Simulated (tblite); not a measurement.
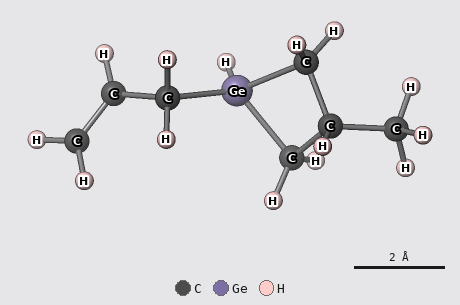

This is the input geometry for a relaxation of C7H14Ge. Style: ball-and-stick. Shown at a tilt.

These are results of tblite, GFN2-xTB geometry optimisation, gas phase, not measurements.

```xyz
22

C     3.8319    0.6990   -0.0906
C     3.0464   -0.3728    0.0327
C     1.7673   -0.1580    0.7853
Ge    0.3418   -0.6067   -0.4572
C    -1.2666   -1.0986    0.5068
C    -1.8423    0.2798    0.2385
C    -3.2665    0.2139   -0.2485
C    -0.9105    0.8069   -0.8494
H     3.5910    1.6688    0.2842
H     4.7715    0.5881   -0.6168
H     3.3249   -1.3503   -0.3531
H     1.7301   -0.8571    1.6371
H     1.7194    0.8627    1.1785
H     0.7191   -1.4782   -1.6546
H    -1.1413   -1.2734    1.5869
H    -1.8191   -1.9282    0.0071
H    -1.7743    0.9256    1.1513
H    -3.4359    0.9221   -1.0881
H    -3.5354   -0.8167   -0.5510
H    -3.9472    0.4970    0.5624
H    -0.5628    1.8342   -0.6185
H    -1.3517    0.6611   -1.8446
```

Where does the relaxation end?

Answer. After 158 geometry steps the energy has fallen by 0.652 eV. The largest move after the best rigid fit is that of H10, 0.90 Å. By element the largest moves are H 0.90 Å, C 0.53 Å, Ge 0.47 Å. Near-neighbour distances that change, for instance: C3–Ge4 1.943 → 2.011 Å, Ge4–C8 1.929 → 1.995 Å, Ge4–C5 1.939 → 2.000 Å, C6–H17 1.120 → 1.094 Å. Bond angles that change, for instance: C1–C2–C3 115.7° → 124.4°, H21–C8–H22 116.0° → 108.1°, Ge4–C3–H13 114.4° → 107.4°. Among other motions, torsion angles change about C6–C7 by about 40°, C3–Ge4 by about 40°. Cost: 2.3 s on 1 thread of Arm Neoverse N1 (shared host).

Step by step:

```json
{"step": "0", "E − E(0), eV": "0.0000"}
{"step": "1", "E − E(0), eV": "-0.1571"}
{"step": "2", "E − E(0), eV": "-0.2328"}
{"step": "3", "E − E(0), eV": "-0.3108"}
{"step": "4", "E − E(0), eV": "-0.3703"}
{"step": "5", "E − E(0), eV": "-0.3913"}
{"step": "6", "E − E(0), eV": "-0.4121"}
{"step": "7", "E − E(0), eV": "-0.4270"}
{"step": "8", "E − E(0), eV": "-0.4409"}
{"step": "9", "E − E(0), eV": "-0.4517"}
{"step": "10", "E − E(0), eV": "-0.4621"}
{"step": "18", "E − E(0), eV": "-0.5193"}
{"step": "26", "E − E(0), eV": "-0.5572"}
{"step": "33", "E − E(0), eV": "-0.5902"}
{"step": "41", "E − E(0), eV": "-0.6090"}
{"step": "49", "E − E(0), eV": "-0.6252"}
{"step": "57", "E − E(0), eV": "-0.6296"}
{"step": "65", "E − E(0), eV": "-0.6305"}
{"step": "72", "E − E(0), eV": "-0.6314"}
{"step": "80", "E − E(0), eV": "-0.6334"}
{"step": "88", "E − E(0), eV": "-0.6346"}
{"step": "96", "E − E(0), eV": "-0.6376"}
{"step": "103", "E − E(0), eV": "-0.6407"}
{"step": "111", "E − E(0), eV": "-0.6434"}
{"step": "119", "E − E(0), eV": "-0.6444"}
{"step": "127", "E − E(0), eV": "-0.6449"}
{"step": "135", "E − E(0), eV": "-0.6455"}
{"step": "142", "E − E(0), eV": "-0.6487"}
{"step": "150", "E − E(0), eV": "-0.6514"}
{"step": "158", "E − E(0), eV": "-0.6519"}
```

Final geometry:

```xyz
22

C     3.4960    1.1064   -0.1165
C     3.0790   -0.1409    0.0137
C     1.9231   -0.5566    0.8459
Ge    0.3397   -1.0472   -0.2931
C    -1.4345   -1.1238    0.6269
C    -1.7251    0.3145    0.1511
C    -3.1777    0.5621   -0.2208
C    -0.7365    0.4648   -1.0240
H     3.0183    1.9179    0.4080
H     4.3310    1.3667   -0.7441
H     3.5764   -0.9388   -0.5240
H     2.1831   -1.4238    1.4539
H     1.6103    0.2513    1.5075
H     0.7092   -2.1869   -1.2466
H    -1.5066   -1.2615    1.7034
H    -2.1075   -1.8336    0.1482
H    -1.4404    1.0126    0.9435
H    -3.3141    1.5828   -0.5735
H    -3.4852   -0.1201   -1.0118
H    -3.8252    0.4054    0.6403
H    -0.3093    1.4599   -1.1215
H    -1.2141    0.2079   -1.9683
```

The end point in the same view:

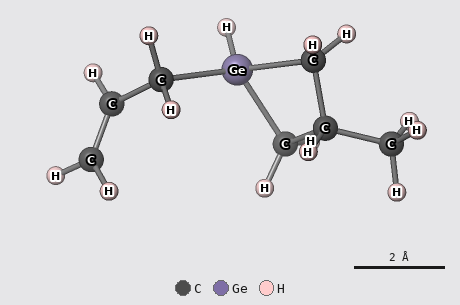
